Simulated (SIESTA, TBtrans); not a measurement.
# Transport through 7 layers of MgO(001) between ordered FeCo, Co at both faces (100) leads (relaxed at zero bias, lead layers held), part 4 of 5

A study of how the conductance of 7 layers of MgO(001) between ordered FeCo, Co at both faces (100) leads (relaxed at zero bias, lead layers held) changes with the level of theory. The current runs along the third cell vector; the first and last atoms are layers of the leads.

SIESTA 5.4.2 and TBtrans 5.4.2; PBE, numerical atomic orbitals (DZP), PseudoDojo norm-conserving files converted to PSML; other levels are named step by step (the session's first sound run).

So far. Step 3 (The electrode): SIESTA lists orbital radii in bohr. The longest on the lead's atoms, 6.58 bohr, is 3.48 Å, so two such orbitals overlap up to 6.96 Å; the nearest atoms of layers two apart are 10.20 Å apart. The projectors of the pseudopotentials let the Hamiltonian reach a little farther than the overlap. Step 4 (The junction at zero bias, case PBE, DZP, periodic): This run is periodic; the leads' self-energies come in only at the next step.

### Step 5. T(E) at 0 V, case PBE, DZP, periodic

This step: PBE, numerical atomic orbitals (DZP), PseudoDojo norm-conserving files converted to PSML; Hamiltonian of the periodic cell between leads' self-energies (TBtrans 5.4.2).

With the Hamiltonian fixed, the transmission follows on an energy grid along the real axis; no further self-consistency is needed.

TBT.fdf reads:

```
TS.Voltage 0 eV
TBT.HS DEV.TSHS
%block TBT.k
  18 0 0 0.0
  0 18 0 0.0
  0 0 1 0.0
%endblock TBT.k
%block TBT.Contour.line
  from -1.02 eV to 1.02 eV
  delta 0.04 eV
  method mid-rule
%endblock TBT.Contour.line
TBT.T.Bulk true
TBT.DOS.Gf true
TBT.T.Eig 0
TBT.Elecs.Eta 0.0001 eV
%include DEV.fdf
```

The run is started by

```
$ OMP_NUM_THREADS=1 mpirun -n 4 tbtrans TBT.fdf > periodic.tbt0.out
```

What it wrote:

```text
[set-up: chosen lines alone; mixer, timer, moment and ruler lines and repeats of a warning are left out throughout]
                           *  WELCOME TO TBtrans  *
reinit: Reading from file TBT.fdf
reinit: System Label: DEV
tbt: Number of transport k-points = 164
tbt: Electronic temperature (reference)             =  300.0000 K
tbt: No applied bias
tbt:           >> Electrodes <<
tbt: >> Left
tbt:   Chemical shift                               =    0.000000 eV
tbt:   Electronic temperature                       =  300.000000 K
tbt:   Electrode self-energy imaginary Eta          =  0.1000E-03 eV
tbt: >> Right
tbt:   Chemical shift                               =    0.000000 eV
tbt:   Electronic temperature                       =  300.000000 K
tbt:   Electrode self-energy imaginary Eta          =  0.1000E-03 eV
ts:              >> TBtrans contour <<
 Left principal cell is perfect!
 Right principal cell is perfect!
Region (19): [A]-device
  [ 7 -- 25 ]
  [ 1 -- 6 ]
  [ 26 -- 31 ]
  [ 22 -- 25 ]
Region (4): [TRI] device region
tbt: [memory] sum of electrode and sparse: 11.490 MB
tbt: Estimated file size of DEV.TBT_UP.nc: 15.326 MB
[...]
Currents (ensure entire Fermi function window):
Left -> Right, V [V] / I [A]:  0.00000     V /  0.00000     A
Left -> Right, V [V] / P [W]:  0.00000     V /  0.00000     W
[...]
tbt: Estimated file size of DEV.TBT_DN.nc: 15.326 MB
[...]
Currents (ensure entire Fermi function window):
Left -> Right, V [V] / I [A]:  0.00000     V /  0.00000     A
Left -> Right, V [V] / P [W]:  0.00000     V /  0.00000     W
```

Elapsed: 8.8 min, on 4 MPI ranks of Arm Neoverse V2, shared host; peak memory 0.31 GiB.

This step gave:

```yaml
transmission_of_spin_up: 1.76e-5
transmission_of_spin_down: 4.18e-7
open_channels_spin_up: 1.157
open_channels_spin_down: 0.7736
conductance: 8.89e-6 G₀
conductance_per_area: 8.44e9 S/m²
thermopower: -8.161 μV/K
```

Each spin. The transmission by energy, zero at the Fermi level:

```csv
energy (eV),up,down
-1.000,1.2e-6,2.8e-7
-0.920,1.3e-6,4.8e-7
-0.800,6.0e-6,9.8e-8
-0.720,6.8e-6,9.8e-8
-0.600,7.5e-6,3.9e-8
-0.520,8.5e-6,1.4e-6
-0.400,1.0e-5,2.6e-9
-0.320,1.1e-5,9.7e-10
-0.200,1.4e-5,3.1e-10
-0.120,1.5e-5,2.3e-7
0.000,1.8e-5,4.2e-7
0.120,2.0e-5,7.7e-9
0.200,2.2e-5,1.6e-8
0.320,2.4e-5,1.8e-8
0.400,2.5e-5,2.2e-8
0.480,2.7e-5,1.8e-7
0.600,2.9e-5,9.6e-8
0.720,3.2e-5,1.1e-7
0.800,3.4e-5,7.8e-7
0.880,3.6e-5,2.0e-7
1.000,4.0e-5,1.0e-6
```

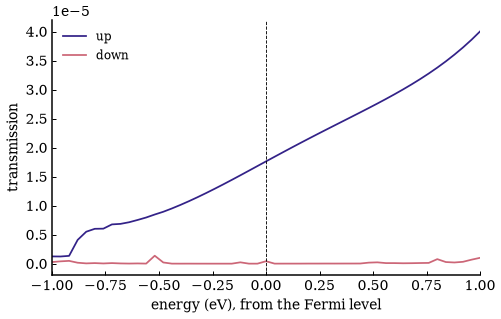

Transmission against energy.

At the mean Fermi level; k in fractions of b1, b2. Transmission by k, spin up, the first 40 of 164 rows:

```csv
k1,k2,weight,t
-0.4444,0,0.006173,1.29e-8
-0.3889,0,0.006173,1.54e-11
-0.3333,0,0.006173,1.13e-8
-0.2778,0,0.006173,3.97e-11
-0.2222,0,0.006173,2.73e-10
-0.1667,0,0.006173,2.91e-6
-0.1111,0,0.006173,8.18e-5
-0.05556,0,0.006173,6.18e-4
0,0,0.003086,0.001261
0.5,0,0.003086,2.73e-15
-0.4444,0.05556,0.006173,3.49e-9
-0.3889,0.05556,0.006173,4.98e-11
-0.3333,0.05556,0.006173,2.10e-9
-0.2778,0.05556,0.006173,1.08e-9
-0.2222,0.05556,0.006173,6.03e-9
-0.1667,0.05556,0.006173,1.95e-6
-0.1111,0.05556,0.006173,4.31e-5
-0.05556,0.05556,0.006173,3.08e-4
0,0.05556,0.006173,6.18e-4
0.05556,0.05556,0.006173,3.08e-4
0.1111,0.05556,0.006173,4.31e-5
0.1667,0.05556,0.006173,1.95e-6
0.2222,0.05556,0.006173,6.03e-9
0.2778,0.05556,0.006173,1.08e-9
0.3333,0.05556,0.006173,2.10e-9
0.3889,0.05556,0.006173,4.98e-11
0.4444,0.05556,0.006173,3.49e-9
0.5,0.05556,0.006173,7.66e-9
-0.4444,0.1111,0.006173,7.24e-10
-0.3889,0.1111,0.006173,5.43e-10
-0.3333,0.1111,0.006173,1.83e-9
-0.2778,0.1111,0.006173,2.06e-8
-0.2222,0.1111,0.006173,1.15e-8
-0.1667,0.1111,0.006173,7.48e-7
-0.1111,0.1111,0.006173,7.93e-6
-0.05556,0.1111,0.006173,4.31e-5
0,0.1111,0.006173,8.18e-5
0.05556,0.1111,0.006173,4.31e-5
0.1111,0.1111,0.006173,7.93e-6
0.1667,0.1111,0.006173,7.48e-7
```

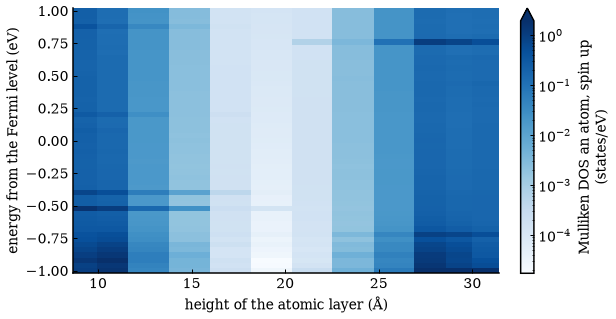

Mulliken DOS an atom, spin up over height of the atomic layer and energy from the Fermi level.

At the mean Fermi level; k in fractions of b1, b2. Transmission by k, spin down, the first 40 of 164 rows:

```csv
k1,k2,weight,t
-0.4444,0,0.006173,1.14e-10
-0.3889,0,0.006173,2.25e-9
-0.3333,0,0.006173,3.63e-10
-0.2778,0,0.006173,9.36e-15
-0.2222,0,0.006173,4.34e-14
-0.1667,0,0.006173,2.09e-9
-0.1111,0,0.006173,1.96e-7
-0.05556,0,0.006173,8.81e-8
0,0,0.003086,6.32e-11
0.5,0,0.003086,6.68e-11
-0.4444,0.05556,0.006173,1.03e-10
-0.3889,0.05556,0.006173,5.12e-10
-0.3333,0.05556,0.006173,2.13e-11
-0.2778,0.05556,0.006173,3.34e-15
-0.2222,0.05556,0.006173,2.63e-15
-0.1667,0.05556,0.006173,9.03e-10
-0.1111,0.05556,0.006173,1.08e-8
-0.05556,0.05556,0.006173,4.48e-10
0,0.05556,0.006173,8.81e-8
0.05556,0.05556,0.006173,4.48e-10
0.1111,0.05556,0.006173,1.08e-8
0.1667,0.05556,0.006173,9.03e-10
0.2222,0.05556,0.006173,2.63e-15
0.2778,0.05556,0.006173,3.34e-15
0.3333,0.05556,0.006173,2.13e-11
0.3889,0.05556,0.006173,5.12e-10
0.4444,0.05556,0.006173,1.03e-10
0.5,0.05556,0.006173,4.92e-11
-0.4444,0.1111,0.006173,2.81e-11
-0.3889,0.1111,0.006173,1.09e-10
-0.3333,0.1111,0.006173,1.76e-11
-0.2778,0.1111,0.006173,1.89e-15
-0.2222,0.1111,0.006173,7.60e-16
-0.1667,0.1111,0.006173,2.27e-10
-0.1111,0.1111,0.006173,1.43e-9
-0.05556,0.1111,0.006173,1.08e-8
0,0.1111,0.006173,1.96e-7
0.05556,0.1111,0.006173,1.08e-8
0.1111,0.1111,0.006173,1.43e-9
0.1667,0.1111,0.006173,2.27e-10
```

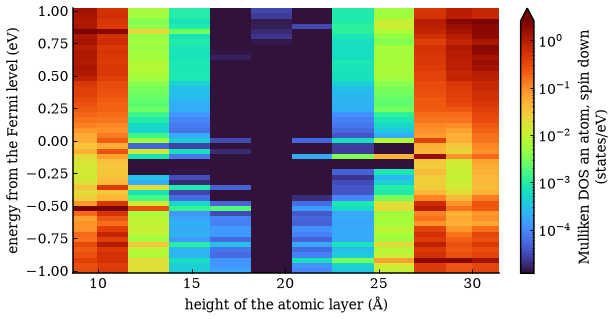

Mulliken DOS an atom, spin down over height of the atomic layer and energy from the Fermi level.

Each spin. The open channels of the lead by energy, zero at the Fermi level:

```csv
energy (eV),up,down
-1.000,1.20,0.986
-0.800,0.928,0.875
-0.600,0.978,0.210
-0.400,1.03,0.222
-0.200,1.07,0.336
0.000,1.16,0.774
0.200,1.14,1.83
0.400,1.24,2.44
0.600,1.23,2.44
0.800,1.23,2.32
1.000,1.23,1.66
```

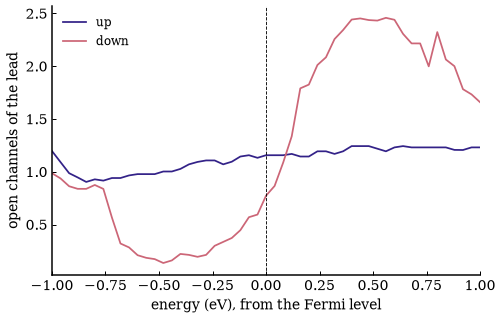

Open channels of the lead against energy.

Each spin; device region. Table of density of states by energy, zero at the Fermi level; read off at these points; values in states/eV:

```csv
energy (eV),up,down
-1.000,10.1,1.79
-0.920,5.92,6.76
-0.880,4.89,2.00
-0.760,2.16,1.46
-0.720,3.28,1.95
-0.640,1.32,0.477
-0.520,3.65,18.0
-0.400,1.98,0.168
-0.280,0.958,0.133
-0.160,0.893,0.163
-0.040,0.897,0.282
0.000,0.916,0.857
0.040,0.906,0.477
0.160,0.836,0.870
0.280,0.868,1.46
0.400,0.875,2.09
0.520,0.843,3.68
0.640,0.858,4.30
0.760,3.00,4.26
0.880,1.09,6.05
1.000,0.845,4.13
```

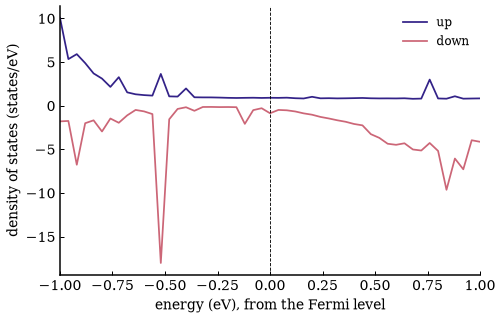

Density of states, plotted against energy. Down spins are drawn negative.

The conductance is 8.9e-6 G0. The thermopower is negative, since T(E) rises through the Fermi level. By hand: With G0 = 2e²/h = 77.48 µS, G = 8.9e-6 × 77.48 µS = 6.9e-4 µS, a resistance of 1.45 GΩ a cell. Mott's formula S = −(π²k²T/3e) d ln T/dE has the factor 7.33 µV/K × eV at 300 K; T(−0.05 eV) = 1.66e-5 and T(+0.05 eV) = 1.86e-5 give a slope of 1.14 per eV and S ≈ -8.33 µV/K, against -8.16 from the full integral. Per area that is a resistance of 119 Ω µm². The largest transmission for spin up lies at normal incidence, 0.0013. The largest transmission for spin down lies at k = (-0.39, 0.39), 3.4e-5.

### Step 6. Self-consistent junction, 0 V, case basis SZP

This step: PBE, numerical atomic orbitals (SZP), PseudoDojo norm-conserving files converted to PSML; periodic run of the junction (SIESTA 5.4.2).

Changed here: basis SZP. A smaller basis is cheaper as a rule and a larger one more complete; the conductance shows what that is worth. The electrode was run again at this level first.

DEV.fdf reads:

```
SystemLabel DEV
NumberOfAtoms 31
NumberOfSpecies 4
%block ChemicalSpeciesLabel
  1 26 Fe
  2 27 Co
  3 8 O
  4 12 Mg
%endblock ChemicalSpeciesLabel
LatticeConstant 1.0 Ang
%block LatticeVectors
  2.857000 0.000000 0.000000
  0.000000 2.857000 0.000000
  0.000000 0.000000 39.936000
%endblock LatticeVectors
AtomicCoordinatesFormat Ang
%block AtomicCoordinatesAndAtomicSpecies
  0.000000 0.000000 0.714250 1
  1.428500 1.428500 2.142750 2
  0.000000 0.000000 3.571250 1
  1.428500 1.428500 4.999750 2
  0.000000 0.000000 6.428250 1
  1.428500 1.428500 7.856750 2
  0.000000 0.000000 9.295599 1
  1.428500 1.428500 10.561417 2
  1.428500 1.428500 12.722899 3
  -0.000000 0.000000 12.652358 4
  0.000000 -0.000000 14.888451 3
  1.428500 1.428500 14.891637 4
  1.428500 1.428500 17.078121 3
  0.000000 -0.000000 17.078994 4
  0.000000 0.000000 19.255003 3
  1.428500 1.428500 19.258638 4
  1.428500 1.428500 21.428902 3
  -0.000000 0.000000 21.424748 4
  0.000000 -0.000000 23.619320 3
  1.428500 1.428500 23.617301 4
  1.428500 1.428500 25.788060 3
  -0.000000 0.000000 25.849126 4
  1.428500 1.428500 27.958531 2
  -0.000000 0.000000 29.220850 1
  1.428500 1.428500 30.700081 2
  0.000000 0.000000 32.079250 1
  1.428500 1.428500 33.507750 2
  0.000000 0.000000 34.936250 1
  1.428500 1.428500 36.364750 2
  0.000000 0.000000 37.793250 1
  1.428500 1.428500 39.221750 2
%endblock AtomicCoordinatesAndAtomicSpecies
%block DM.InitSpin
  1 2.60
  2 1.80
  3 2.60
  4 1.80
  5 2.60
  6 1.80
  7 2.60
  8 1.80
  23 1.80
  24 2.60
  25 1.80
  26 2.60
  27 1.80
  28 2.60
  29 1.80
  30 2.60
  31 1.80
%endblock DM.InitSpin
XC.Functional GGA
XC.Authors PBE
PAO.BasisSize SZP
PAO.EnergyShift 0.01 Ry
PAO.SplitNorm 0.15
Mesh.Cutoff 300 Ry
ElectronicTemperature 300 K
Spin polarized
MaxSCFIterations 200
SCF.MustConverge true
SCF.DM.Tolerance 0.0001
SCF.H.Tolerance 0.001 eV
SCF.Mixer.Method Pulay
SCF.Mixer.Weight 0.05
SCF.Mixer.History 10
WriteMullikenPop 1
%block kgrid.MonkhorstPack
  10 0 0 0.0
  0 10 0 0.0
  0 0 2 0.0
%endblock kgrid.MonkhorstPack
%block TS.Elecs
  Left
  Right
%endblock TS.Elecs
%block TS.Elec.Left
  HS ELEC.TSHS
  DM-init bulk
  chemical-potential Left
  semi-inf-direction -A3
  electrode-position 1
  bulk true
  Eta 0.0001 eV
  Out-of-core false
  tbt.Out-of-core false
%endblock TS.Elec.Left
%block TS.Elec.Right
  HS ELEC.TSHS
  DM-init bulk
  chemical-potential Right
  semi-inf-direction +A3
  electrode-position end -1
  bulk true
  Eta 0.0001 eV
  Out-of-core false
  tbt.Out-of-core false
%endblock TS.Elec.Right
%block TS.ChemPots
  Left
  Right
%endblock TS.ChemPots
%block TS.ChemPot.Left
  mu V/2
  contour.eq
    begin
      C-Left
      T-Left
    end
%endblock TS.ChemPot.Left
%block TS.Contour.C-Left
  part circle
  from -120.0 eV + V/2 to -10 kT + V/2
  points 40
  method g-legendre
%endblock TS.Contour.C-Left
%block TS.Contour.T-Left
  part tail
  from prev to inf
  points 10
  method g-fermi
%endblock TS.Contour.T-Left
%block TS.ChemPot.Right
  mu -V/2
  contour.eq
    begin
      C-Right
      T-Right
    end
%endblock TS.ChemPot.Right
%block TS.Contour.C-Right
  part circle
  from -120.0 eV - V/2 to -10 kT - V/2
  points 40
  method g-legendre
%endblock TS.Contour.C-Right
%block TS.Contour.T-Right
  part tail
  from prev to inf
  points 10
  method g-fermi
%endblock TS.Contour.T-Right
TS.Elecs.Neglect.Principal true
TS.Contours.Eq.Pole 2.5 eV
%block TS.Contours.nEq
  neq
%endblock TS.Contours.nEq
%block TS.Contour.nEq.neq
  part line
  from -|V|/2 - 5 kT to |V|/2 + 5 kT
  delta 0.02 eV
  method mid-rule
%endblock TS.Contour.nEq.neq
Diag.ParallelOverK true
SaveElectrostaticPotential true
DM.UseSaveDM true
SolutionMethod diagon
TS.HS.Save true
```

The run is started by

```
$ OMP_NUM_THREADS=1 mpirun -n 4 siesta DEV.fdf > szp.scf0.out
```

What it wrote:

```text
[...]
initatomlists: Number of atoms, orbitals, and projectors:     31   340   453
siesta: k-grid: Number of k-points = 116
Attempting to read DM from file... Failed...
InitMesh: MESH = 30 x 30 x 432 = 388800
[...]
iscf     Eharris(eV)        E_KS(eV)     FreeEng(eV)     dDmax    Ef(eV) dHmax(eV)
[...]
scf:   36   -79208.626567   -79208.626557   -79208.641507  0.000035 -3.495652  0.002210
   scf:   37   -79208.626578   -79208.626568   -79208.641508  0.000039 -3.495625  0.002429
   scf:   38   -79208.626583   -79208.626575   -79208.641509  0.000036 -3.495608  0.001954
   scf:   39   -79208.626575   -79208.626575   -79208.641509  0.000005 -3.495623  0.000986
[...]
SCF Convergence by DM+H criterion
max |DM_out - DM_in|         :     0.0000054469
max |H_out - H_in|      (eV) :     0.0009864558
SCF cycle converged after 39 iterations
siesta:         Total =  -79208.626575
siesta:         Fermi =      -3.495623
Job completed
```

Wall time 5.8 min (4 MPI ranks); peak memory 1.1 GiB.

This step gave:

```yaml
free_energy: -79208.6415 eV
fermi_energy: -3.496 eV
orbitals: 340
```

Mulliken moment by element, in μB:

```csv
element,atoms,mean,spread (r.m.s.),least,largest
Fe,8,2.90,0.06,2.80,2.94
Co,9,1.74,0.03,1.68,1.77
O,7,0.01,0.01,0.00,0.02
Mg,7,-0.01,0.02,-0.05,0.00
```

The atoms farthest from the mean of their element:

```csv
atom,"x, y, z (Å)",Mulliken moment (μB)
Fe7,"0.00, 0.00, 9.30",2.80
Fe24,"0.00, 0.00, 29.22",2.81
Co6,"1.43, 1.43, 7.86",1.68
Co25,"1.43, 1.43, 30.70",1.69
Fe28,"0.00, 0.00, 34.94",2.94
Mg10,"0.00, 0.00, 12.65",-0.05
Fe3,"0.00, 0.00, 3.57",2.94
Fe30,"0.00, 0.00, 37.79",2.94
```

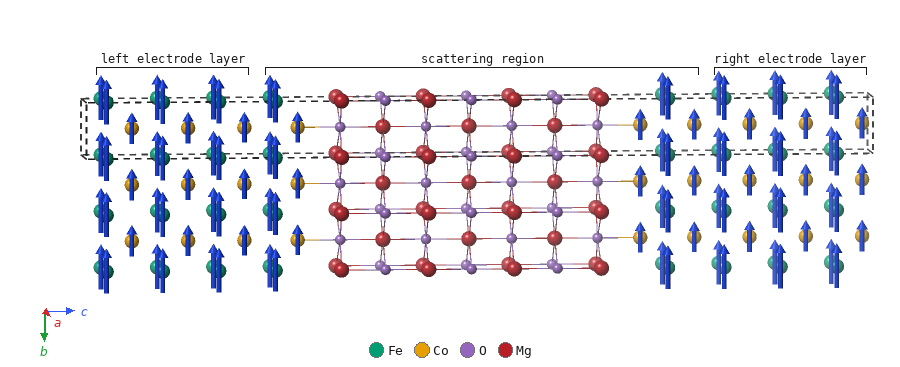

Mulliken moment as arrows, the longest 2.94 μB. Up and down stand for the sign. Arrows give size and sign along the axis of quantisation, drawn up and down the page. 1×3×1 cells are drawn. Some periodic images of atoms are drawn too.

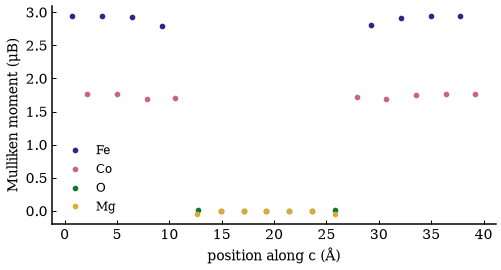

Mulliken moment along the cell.

The largest force on an atom between the electrode layers is 0.40 eV/Å.

[end of part 4 of 5]

[Logs are printed without paths, hosts, clocks, repeated set-up lines and the standing remarks that a program may print on its own settings, such as how far it seeks lower states.]

[Hosts, paths, dates, database ids (printed as entryN), source tags and the programs' standing remarks are cut or masked in the printed files.]

[The hand estimate by Mott's formula is printed only where it lies within 25 % of the full integral.]
